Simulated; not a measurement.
# Ti started in the widest void in perovskite CaTiO3, 41 atoms, charge 0, part 2 of 2

unnamed code, PAW. Earlier steps stand in the parts before.

**3. HSE06 single point**

Contents of in.yaml:

```yaml
crystal:
  lattice:
    - [7.682614, 0.000000, 0.000000]
    - [0.000000, 7.682614, 0.000000]
    - [0.000000, 0.000000, 7.682614]
  atoms:
    - { symbol: Ca, position: [0.008298, 0.981799, 0.993599] }
    - { symbol: Ca, position: [0.992377, 0.995102, 0.478064] }
    - { symbol: Ca, position: [0.999892, 0.491801, 0.979733] }
    - { symbol: Ca, position: [0.923203, 0.484774, 0.465772] }
    - { symbol: Ca, position: [0.491677, 0.017940, 0.006325] }
    - { symbol: Ca, position: [0.507523, 0.004421, 0.521713] }
    - { symbol: Ca, position: [0.499922, 0.507630, 0.020195] }
    - { symbol: Ca, position: [0.576571, 0.515163, 0.534179] }
    - { symbol: Ti, position: [0.236559, 0.243224, 0.239447] }
    - { symbol: Ti, position: [0.252953, 0.250799, 0.748515] }
    - { symbol: Ti, position: [0.247008, 0.748716, 0.251222] }
    - { symbol: Ti, position: [0.263283, 0.756244, 0.760369] }
    - { symbol: Ti, position: [0.733554, 0.238269, 0.242879] }
    - { symbol: Ti, position: [0.753724, 0.244996, 0.758683] }
    - { symbol: Ti, position: [0.746186, 0.754743, 0.241206] }
    - { symbol: Ti, position: [0.766337, 0.761393, 0.757111] }
    - { symbol: Ti, position: [0.249737, 0.499504, 0.499917] }
    - { symbol: O, position: [0.286213, 0.262261, 0.996935] }
    - { symbol: O, position: [0.187626, 0.249239, 0.494989] }
    - { symbol: O, position: [0.213848, 0.737308, 0.002896] }
    - { symbol: O, position: [0.312489, 0.749697, 0.504843] }
    - { symbol: O, position: [0.694786, 0.273976, 0.999524] }
    - { symbol: O, position: [0.775803, 0.223512, 0.498426] }
    - { symbol: O, position: [0.805179, 0.725469, 0.000316] }
    - { symbol: O, position: [0.724156, 0.776087, 0.501362] }
    - { symbol: O, position: [0.994690, 0.297843, 0.210616] }
    - { symbol: O, position: [0.994185, 0.208347, 0.795292] }
    - { symbol: O, position: [0.002157, 0.721554, 0.295901] }
    - { symbol: O, position: [0.003792, 0.806553, 0.719833] }
    - { symbol: O, position: [0.496032, 0.192905, 0.279993] }
    - { symbol: O, position: [0.497623, 0.278119, 0.703881] }
    - { symbol: O, position: [0.505710, 0.791308, 0.204485] }
    - { symbol: O, position: [0.505159, 0.701551, 0.789271] }
    - { symbol: O, position: [0.204427, 0.998771, 0.239865] }
    - { symbol: O, position: [0.295337, 0.000619, 0.760069] }
    - { symbol: O, position: [0.309146, 0.494730, 0.256337] }
    - { symbol: O, position: [0.190129, 0.504904, 0.743281] }
    - { symbol: O, position: [0.796527, 0.002373, 0.216795] }
    - { symbol: O, position: [0.703137, 0.997177, 0.782911] }
    - { symbol: O, position: [0.706355, 0.502013, 0.266528] }
    - { symbol: O, position: [0.793329, 0.497520, 0.733399] }
  symmetry: { detect: false }
kpoints:
  mp_grid: { grid: [1, 1, 1], shift: [0.25, 0.25, 0.25] }
hamiltonian:
  xc: hse06
scf:
  occupations: { method: fermi_dirac, width: 0.01 }
output:
  forces: true
  eigenvalues: true
  populations: true
  eigenstates: { kpoints: [[0.25, 0.25, 0.25]], e_range: [-6.0, 6.0], localisation: true }
```

On the command line:

```
$ dft run in.yaml --threads 8 --pin off --max-ram 13300MiB --runs-dir r --events-out ev --progress --plain
```

Output:

```text
Pseudopotentials: kind: paw
Functional definition: HSE06
  parameter a = 0.25
  parameter omega = 0.11/bohr
  exchange = pbe_x - a*pbe_x_sr(omega) + a*exact_x_sr(omega)
  correlation = pbe_c
Crystal: 41 atoms, lattice volume = 453.448 Å³
Basis set: ecut = 420 eV, 8829 PW (Γ), exchange–correlation on 108×108×108 points (8 copies of the dense FFT grid, shifted against one another)
Bands: 207, of which v1, the nominal top of the filled ones, is band 166 counted from 1 (165 counted from 0)
Symmetry: 1 space group operations
k-points: 1
Non-local potential: Ca, projectors of the file, l = 0: 3, l = 1: 2, l = 2: 2
Non-local potential: Ti, projectors of the file, l = 0: 3, l = 1: 2, l = 2: 3, l = 3: 1
Non-local potential: O, projectors of the file, l = 0: 2, l = 1: 2, l = 2: 1
PAW form: soft (Blöchl's): semilocal exchange-correlation on the pseudo side does not see the compensation charge
PAW frozen core: Ca, regenerated for the run's functional, and the local potential with it (the file was generated under x = pbe(κ = 0.804, μ = 0.2195149727645171), c = pbe(β = 0.06672455060314922))
PAW frozen core: Ti, regenerated for the run's functional, and the local potential with it (the file was generated under x = pbe(κ = 0.804, μ = 0.2195149727645171), c = pbe(β = 0.06672455060314922))
PAW frozen core: O, regenerated for the run's functional, and the local potential with it (the file was generated under x = pbe(κ = 0.804, μ = 0.2195149727645171), c = pbe(β = 0.06672455060314922))
PAW one-centre angular grid: Ca, 110 points (default); XC on 64 Gauss nodes
PAW one-centre angular grid: Ti, 590 points (default); XC on 64 Gauss nodes
PAW one-centre angular grid: O, 110 points (default); XC on 96 Gauss nodes
Initial density: superposition of atomic densities (neutral atoms: chi_scale 0, normalization atom), corrected by the library's trained network
Initial wavefunctions: pseudopotential atomic-orbital guess
Functional: x = pbe(κ = 0.804, μ = 0.2195149727645171), c = pbe(β = 0.06672455060314922), warm-up for x = pbe(κ = 0.804, μ = 0.2195149727645171) + 0.25 (exact − pbe) at short range (hse, ω = 0.20786987370883472 Å⁻¹), c = pbe(β = 0.06672455060314922); HSE06 as pw.x's `hse` composes it (authors' and Libxc's form: `xc: wpbeh`)
SCF iter   1: F=—  HF=-50712.692047 eV  |F-HF|=—  |Δ(HF+E_count)|=         —  Δρ=1.71e-2  dr2=3.45e0  ethr=1.77e-3  ⟨swp⟩=20.0  Hψ=1000  notcnv=1
preconditioner: auto → none  [insulator: Δε(μ)=0.715 eV  Ē_g=13.015 eV  σ=0.010 eV  W_gap=1.00  n_scr=146 (ndim 8)  ℏωp=27.2 eV  f_vac=0.002  D(μ)=0.00/eV (n_scr^D=0)]
iter 2 solved again at ethr=8.85e-5 eV; its pass at ethr=1.04e-3 eV (dr2=2.94e-1 eV) is discarded
SCF iter   2: F=—  HF=-50712.382582 eV  |F-HF|=—  |Δ(HF+E_count)|=   3.09e-1  Δρ=7.12e-3  dr2=3.00e-1  ethr=8.85e-5  ⟨swp⟩=7.0  Hψ=935  notcnv=0  defer=1
SCF iter   3: F=—  HF=-50712.363010 eV  |F-HF|=—  |Δ(HF+E_count)|=   1.96e-2  Δρ=5.55e-3  dr2=3.86e-1  ethr=8.85e-5  ⟨swp⟩=8.0  Hψ=496  notcnv=0  defer=4
SCF iter   4: F=—  HF=-50712.338539 eV  |F-HF|=—  |Δ(HF+E_count)|=   2.45e-2  Δρ=1.32e-3  dr2=5.39e-3  ethr=8.85e-5  ⟨swp⟩=5.0  Hψ=429  notcnv=0  defer=6
SCF iter   5: F=—  HF=-50712.338793 eV  |F-HF|=—  |Δ(HF+E_count)|=   2.54e-4  Δρ=6.93e-4  dr2=2.92e-3  ethr=1.62e-6  ⟨swp⟩=10.0  Hψ=612  notcnv=0
SCF iter   6: F=—  HF=-50712.338674 eV  |F-HF|=—  |Δ(HF+E_count)|=   1.19e-4  Δρ=1.67e-4  dr2=2.41e-4  ethr=8.81e-7  ⟨swp⟩=12.0  Hψ=440  notcnv=0
SCF iter   7: F=—  HF=-50712.338667 eV  |F-HF|=—  |Δ(HF+E_count)|=   6.54e-6  Δρ=7.91e-5  dr2=8.21e-5  ethr=7.25e-8  ⟨swp⟩=3.0  Hψ=389  notcnv=0
SCF iter   8: F=-50712.338660 eV  HF=-50712.338663 eV  |F-HF|=2.92e-6  |Δ(HF+E_count)|=   4.12e-6  Δρ=1.86e-5  dr2=3.22e-6  ethr=2.47e-8  ⟨swp⟩=4.0  Hψ=375  notcnv=0
SCF 1 stopped early in 8 iterations: F = -50712.338660 eV  dr2 = 3.22e-6
Initial density: handed on by an earlier stage of this run
Initial wavefunctions: those handed on with the density
Functional: x = pbe(κ = 0.804, μ = 0.2195149727645171) + 0.25 (exact − pbe) at short range (hse, ω = 0.20786987370883472 Å⁻¹), c = pbe(β = 0.06672455060314922); HSE06 as pw.x's `hse` composes it (authors' and Libxc's form: `xc: wpbeh`)
Exchange kernel: α = 0.2500, screened, ω = 0.2079 Å⁻¹, Wigner–Seitz truncation, v(0) = 752.4712 eV·Å³, q-mesh 1×1×1, nearest image of the exchange supercell L = 7.68 Å, pair-density grid 40×40×40, without the augmentation charges, whose exchange is taken in its separable form (sized by the pseudopotential files, 54×54×54 at the most)
Frozen-core exchange: fock
SCF iter   1: F=—  HF=-50711.991292 eV  |F-HF|=—  |Δ(HF+E_count)|=         —  Δρ=2.89e-2  dr2=5.94e0  ethr=9.71e-9  ⟨swp⟩=16.0  Hψ=1491  notcnv=0
preconditioner: auto → none  [insulator: Δε(μ)=1.103 eV  Ē_g=15.997 eV  σ=0.010 eV  W_gap=1.00  n_scr=146 (ndim 8)  ℏωp=27.2 eV  f_vac=0.001  D(μ)=0.00/eV (n_scr^D=0)]
[... 8 lines left out ...]
hybrid outer 1: dexx = +4.091e-1 eV, tail = 5.65e-4 eV
[... 1 line left out ...]
preconditioner: auto → none  [insulator: Δε(μ)=0.687 eV  Ē_g=15.443 eV  σ=0.010 eV  W_gap=1.00  n_scr=146 (ndim 8)  ℏωp=27.2 eV  f_vac=0.002  D(μ)=0.00/eV (n_scr^D=0)]
[... 3 lines left out ...]
SCF iter   5: F=—  HF=-50710.889601 eV  |F-HF|=—  |Δ(HF+E_count)|=   2.18e-6  Δρ=2.33e-5  dr2=2.73e-6  ethr=4.65e-9  ⟨swp⟩=5.0  Hψ=410  notcnv=0
SCF iter   6: F=—  HF=-50710.889600 eV  |F-HF|=—  |Δ(HF+E_count)|=   3.80e-7  Δρ=1.30e-5  dr2=4.10e-7  ethr=7.63e-10  ⟨swp⟩=7.0  Hψ=442  notcnv=0
SCF iter   7: F=—  HF=-50710.889600 eV  |F-HF|=—  |Δ(HF+E_count)|=   1.32e-7  Δρ=1.21e-5  dr2=1.39e-6  ethr=1.08e-10  ⟨swp⟩=8.0  Hψ=560  notcnv=0  recentre
SCF iter   8: F=—  HF=-50710.889600 eV  |F-HF|=—  |Δ(HF+E_count)|=   1.68e-7  Δρ=5.14e-6  dr2=1.58e-7  ethr=1.08e-10  ⟨swp⟩=7.0  Hψ=484  notcnv=0
SCF iter   9: F=—  HF=-50710.889600 eV  |F-HF|=—  |Δ(HF+E_count)|=   1.95e-8  Δρ=1.98e-6  dr2=1.40e-8  ethr=4.32e-11  ⟨swp⟩=6.0  Hψ=422  notcnv=0  defer=5
SCF iter  10: F=-50710.889600 eV  HF=-50710.889600 eV  |F-HF|=2.81e-9  |Δ(HF+E_count)|=  7.06e-10  Δρ=1.00e-6  dr2=4.30e-9  ethr=5.35e-12 (applied; sched 3.70e-12)  ⟨swp⟩=7.0  Hψ=465  notcnv=0  defer=5
SCF 3 converged in 10 iterations: F = -50710.889600 eV  dr2 = 4.30e-9
  Residual-converged pass: ⟨swp⟩=2.0  Hψ=373  notcnv=0  max |occ|·‖R‖ = 1.6e-6 eV (tolerance 2.0e-6 eV)  dr2=4.37e-9  dr2_onsite=5.31e-10  max |Δocc| = 2.3e-23
hybrid outer 2: dexx = +4.080e-5 eV, tail = 1.16e-7 eV, Δε = 1.36e-2 eV (about 2.46e-4 eV left of the loop's levels), ΔF = 1.52e-2 eV/Å (tail 1.08e-3)
SCF iter   1: F=—  HF=-50710.889600 eV  |F-HF|=—  |Δ(HF+E_count)|=         —  Δρ=2.71e-6  dr2=4.02e-8  ethr=1.75e-10  ⟨swp⟩=13.0  Hψ=584  notcnv=0
preconditioner: auto → none  [insulator: Δε(μ)=0.688 eV  Ē_g=15.443 eV  σ=0.010 eV  W_gap=1.00  n_scr=146 (ndim 8)  ℏωp=27.2 eV  f_vac=0.002  D(μ)=0.00/eV (n_scr^D=0)]
SCF iter   2: F=—  HF=-50710.889600 eV  |F-HF|=—  |Δ(HF+E_count)|=   1.27e-8  Δρ=2.94e-6  dr2=7.85e-8  ethr=1.02e-11  ⟨swp⟩=7.0  Hψ=537  notcnv=0  defer=5
SCF iter   3: F=—  HF=-50710.889600 eV  |F-HF|=—  |Δ(HF+E_count)|=   5.30e-9  Δρ=1.76e-6  dr2=2.07e-8  ethr=1.02e-11  ⟨swp⟩=6.0  Hψ=456  notcnv=0  defer=5
SCF iter   4: F=-50710.889600 eV  HF=-50710.889600 eV  |F-HF|=3.41e-9  |Δ(HF+E_count)|=   1.55e-9  Δρ=9.31e-7  dr2=4.21e-9  ethr=5.58e-12  ⟨swp⟩=6.0  Hψ=422  notcnv=0  defer=5
SCF 4 converged in 4 iterations: F = -50710.889600 eV  dr2 = 4.21e-9
  Residual-converged pass: ⟨swp⟩=2.0  Hψ=369  notcnv=0  max |occ|·‖R‖ = 2.3e-6 eV (tolerance 2.4e-6 eV)  dr2=4.41e-9  dr2_onsite=4.78e-10  max |Δocc| = 5.2e-25
[... from here the SCF cycle lines were not kept, up to the last twenty ...]
hybrid outer 3: dexx = +2.133e-8 eV, tail = 9.41e-9 eV, Δε = 1.25e-4 eV (about 4.02e-5 eV left of the loop's levels), ΔF = 2.71e-4 eV/Å (tail 5.02e-4)
WARN: the filled states extend beyond the cell (their overlap across the Brillouin zone is 0.161, against 0 in a metal and nearly 1 for localised states). With one k-point a hybrid's gap, moments and forces can then be wrong. Use a denser k-mesh, or a larger cell for a defect
NSCF: frozen V_eff on 1 k-points
hybrid SCF converged: 3 outer / 28 inner (+8 warm-up), last move |dexx| = 2.13e-8 eV, tail = 9.41e-9 eV
Stability not checked: this state was not tested for a lower state beside it, because the functional holds exact exchange (a hybrid, or Hartree-Fock), whose exchange loop this test does not read (fock_operator; see scf.lower_state_search)
Free energy (F): -50710.889600 eV
Harris-Foulkes:  -50710.889600 eV  (|F-HF|=3.41e-9)
Internal energy: -50710.889600 eV  (E = F + TS)
E sigma→0 (E₀):  -50710.889600 eV
Fermi energy:    12.553281 eV
--- Per-component energies (eV) ---
  E_band       = -2900.428400
  E_kinetic    = 8972.210158
  E_local      = -19773.439622  (includes V_loc(G=0)·N_el)
  E_nonlocal   = 1640.814641
  E_hartree    = 7309.284918
  E_xc         = -3039.253521
  E_vxc        = -3805.394911  (∫ρ·V_xc dr)
  E_exx        = -1058.474242  (= α·E_x^exact, valence–valence)
  E_paw        = -19760.968334  (= ΣΔE_a)
  E_vpaw       = -2436.300402  (= ΣTr[D̂ρ^β])
  E_aug_tail   = 0.059616  (compensation charges beyond the density's cutoff)
  E_ewald      = -24997.718139
  E_core_change = -3.405082  (= ΣΔE_core)
  E_smearing   = -0.000000  (= −TS)
  E_closure    = 0.000007  (closes the sum)
  Σ components = -50710.889600   (vs F -50710.889600, Δ=0.00e0)
--- Forces (eV/Å), atoms counted from 1 ---
  atom   1  Ca     0.17859941     0.02997626     0.02262986
  atom   2  Ca     0.19949470     0.01689706     0.03629237
  atom   3  Ca     0.19111063    -0.00956360     0.03685489
  atom   4  Ca     0.21578216     0.06080725     0.06654083
  atom   5  Ca    -0.17964248    -0.03388609    -0.02701629
  atom   6  Ca    -0.20304676    -0.01365342    -0.03257702
  atom   7  Ca    -0.18767686     0.01175783    -0.03674982
  atom   8  Ca    -0.24944104    -0.06725767    -0.06442317
  atom   9  Ti    -0.00810741     0.14261874     0.07541779
  atom  10  Ti    -0.02920554    -0.00431089     0.01042712
  atom  11  Ti     0.02111420     0.00512169     0.00496464
  atom  12  Ti     0.01826645    -0.13315145    -0.06940805
  atom  13  Ti    -0.07237471    -0.04073240    -0.08015456
  atom  14  Ti     0.09027657    -0.03603403     0.07515594
  atom  15  Ti    -0.09516149     0.02827762    -0.08370647
  atom  16  Ti     0.06520041     0.04335336     0.08361005
  atom  17  Ti     0.02857410     0.01137397    -0.01321848
  atom  18  O     -0.05100770    -0.04275673     0.06103910
  atom  19  O      0.16790451    -0.17392525    -0.00809597
  atom  20  O      0.04304257     0.03586689    -0.06758043
  atom  21  O     -0.17214409     0.18241528     0.01070331
  atom  22  O      0.17243619    -0.06329582     0.01546084
  atom  23  O     -0.07511697    -0.01300162    -0.00754910
  atom  24  O     -0.17405840     0.07132481    -0.01561624
  atom  25  O      0.07390378     0.01375796     0.00794438
  atom  26  O     -0.25001424    -0.12130998     0.00445346
  atom  27  O     -0.52389233     0.06666021    -0.03500287
  atom  28  O     -0.33230292     0.05623688    -0.14505249
  atom  29  O     -0.46514620    -0.04754097     0.09329111
  atom  30  O      0.46737312     0.05549404    -0.09455589
  atom  31  O      0.34651634    -0.06088081     0.14822733
  atom  32  O      0.51295585    -0.07427259     0.04192965
  atom  33  O      0.24558251     0.12326141    -0.00538203
  atom  34  O      0.04612863     0.07038187    -0.01799446
  atom  35  O     -0.04286451    -0.07538892     0.00730619
  atom  36  O     -0.15609057    -0.00617944    -0.18589373
  atom  37  O      0.16668590    -0.00744308     0.18735552
  atom  38  O     -0.16565093     0.03503362     0.08774330
  atom  39  O      0.17427197    -0.03618950    -0.08423917
  atom  40  O      0.05666491     0.03922628    -0.12780199
  atom  41  O     -0.04894471    -0.03906649     0.12467849
  max |Σ_I F_I| component: 7.90e-6 eV/Å
--- Band table (eV) ---
  k-point 0: bands = ["-51.8338", "-51.8337", "-51.7530", "-51.7522", "-51.1297", "-51.1223", "-50.8254", "-50.8154", "-48.7890", "-32.1210", "-32.1146", "-31.9442", "-31.9362", "-31.9094", "-31.9040", "-31.5984", "-31.4322", "-26.5444", "-26.5421", "-26.5251", "-26.5227", "-26.4650", "-26.4637", "-26.4324", "-26.4279", "-26.4200", "-26.4181", "-26.3827", "-26.3813", "-25.8855", "-25.8802", "-25.8633", "-25.8336", "-25.7866", "-25.7785", "-25.6744", "-25.6645", "-25.5026", "-25.4897", "-25.4667", "-25.4314", "-23.8605", "-23.7823", "-23.3933", "-12.3045", "-12.1483", "-12.1115", "-12.0211", "-11.9781", "-11.9422", "-11.9020", "-11.8961", "-11.8626", "-11.8311", "-11.8002", "-11.7815", "-11.7419", "-11.6728", "-11.6545", "-11.6266", "-11.6093", "-11.5848", "-11.5737", "-11.5200", "-11.4979", "-11.2716", "-11.1655", "-10.9500", "-10.0842", "-9.6978", "-9.6373", "-9.4873", "-9.4430", "-9.3967", "-9.3740", "-9.2924", "-9.1203", "-9.0916", "-9.0665", "-8.9849", "-8.9742", "-8.9515", "-8.9009", "-8.8873", "-8.8278", "-8.7633", "-8.7416", "-8.7242", "-8.5480", "-8.4774", "-8.4408", "-8.4205", "3.8043", "3.9168", "3.9913", "4.0143", "4.0602", "4.1691", "4.1992", "4.2534", "4.2996", "4.3720", "4.4358", "4.4828", "4.5485", "4.6050", "4.6544", "4.7168", "4.7526", "4.8342", "4.9483", "5.0622", "5.0921", "5.1334", "5.2191", "5.2295", "5.2617", "5.3254", "5.3445", "5.4056", "5.5127", "5.5467", "5.5716", "5.6390", "5.6476", "5.6859", "5.7467", "5.8349", "5.8598", "5.8880", "5.9896", "6.0462", "6.3200", "6.4316", "6.5447", "6.5968", "6.7672", "6.9105", "6.9345", "6.9804", "7.1414", "7.1627", "7.2020", "7.2675", "7.2843", "7.3429", "7.3798", "7.3995", "7.4303", "7.4713", "7.4935", "7.5358", "7.6224", "7.6633", "7.7424", "7.7910", "7.8059", "7.8999", "7.9327", "8.0391", "8.1135", "8.1565", "8.2250", "8.2884", "12.0136", "12.2095", "12.8971", "13.2335", "13.2996", "13.3418", "13.3613", "13.7973", "13.8233", "13.9194", "13.9433", "14.0079", "14.0922", "14.2201", "14.2712", "14.3117", "14.3913", "14.4008", "14.4403", "14.4960", "14.6275", "14.7955", "14.8648", "14.9267", "14.9938", "15.0415", "15.5361", "15.5509", "15.8461", "15.8879", "15.9273", "16.1867", "16.3220", "16.4040", "16.5064", "16.5883", "16.6932", "16.9827", "17.1153", "17.1281", "17.2858", "17.3080", "17.4433"]
--- Löwdin populations: 41 sites ---
  site symbol       q [e]
     0     Ca      8.2811
     1     Ca      8.2803
     2     Ca      8.2803
     3     Ca      8.2890
     4     Ca      8.2811
     5     Ca      8.2803
     6     Ca      8.2803
     7     Ca      8.2890
     8     Ti     10.6813
     9     Ti     10.7179
    10     Ti     10.7166
    11     Ti     10.6802
    12     Ti     10.6111
    13     Ti     10.6155
    14     Ti     10.6155
    15     Ti     10.6112
    16     Ti     11.3896
    17      O      6.9086
    18      O      6.8724
    19      O      6.9077
    20      O      6.8732
    21      O      6.9003
    22      O      7.0035
    23      O      6.9002
    24      O      7.0040
    25      O      6.9724
    26      O      6.9325
    27      O      6.9511
    28      O      6.9197
    29      O      6.9202
    30      O      6.9507
    31      O      6.9324
    32      O      6.9726
    33      O      6.9121
    34      O      6.9116
    35      O      6.8583
    36      O      6.8584
    37      O      6.9002
    38      O      6.9006
    39      O      7.0128
    40      O      7.0122
  spilling = 0.008469 (of n_electrons = 332.000000)
```

Wall time 76 s (8 threads of Intel Xeon Platinum 8488C, shared host); peak memory 2.2 GiB.

The program warns that the k points sampled are too few to trust the gap.

Spacing of the frontier levels at the single k point (¼, ¼, ¼): 0.69 eV (12.209 to 12.897 eV).

The states next to the gap (eigenstates.tsv), from the top filled level:

| level (eV) | spin | filling | atoms sharing it | main element | its share | largest atom |
| --- | --- | --- | --- | --- | --- | --- |
| -0.20 | both | 2.00 | 2.9 | Ti | 0.67 | Ti17 (0.57) |
| 0.00 | both | 2.00 | 8.8 | Ti | 0.74 | Ti10 (0.17) |
| 0.69 | both | 0.00 | 7.8 | Ti | 0.75 | Ti13 (0.18) |
| 1.02 | both | 0.00 | 11.1 | Ti | 0.76 | Ti16 (0.15) |
| 1.09 | both | 0.00 | 11.2 | Ti | 0.76 | Ti13 (0.15) |
| 1.13 | both | 0.00 | 11.4 | Ti | 0.77 | Ti15 (0.14) |
| 1.15 | both | 0.00 | 11.1 | Ti | 0.76 | Ti14 (0.15) |

The largest force by HSE06 is 0.53 eV/Å, on O27: the geometry is not this level's minimum.

**4. Results**

This closing draws on all 2 parts.

| level | time | top filled to lowest empty (eV) |
| --- | --- | --- |
| PBEsol, relaxation | 40 s (8 CPU threads) | 0.34 |
| HSE06 | 76 s (8 CPU threads) | 0.69 |

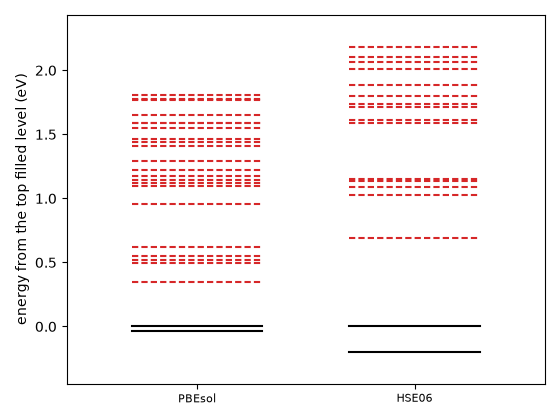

Levels near the gap by PBEsol, HSE06: filled black, empty red and dashed.

| quantity | value |
| --- | --- |
| relaxation | 14 recorded steps, 8.32 eV gained |
| largest shift | 0.66 Å (Ca8) |

**What this shows.** The relaxation lowers the energy by 8.32 eV; the largest shift is 0.66 Å (Ca8). At the same k points, PBEsol gives a spacing 0.34 eV smaller than the 0.69 eV of HSE06. In a defect cell this spacing can involve defect levels, so it need not be the gap.
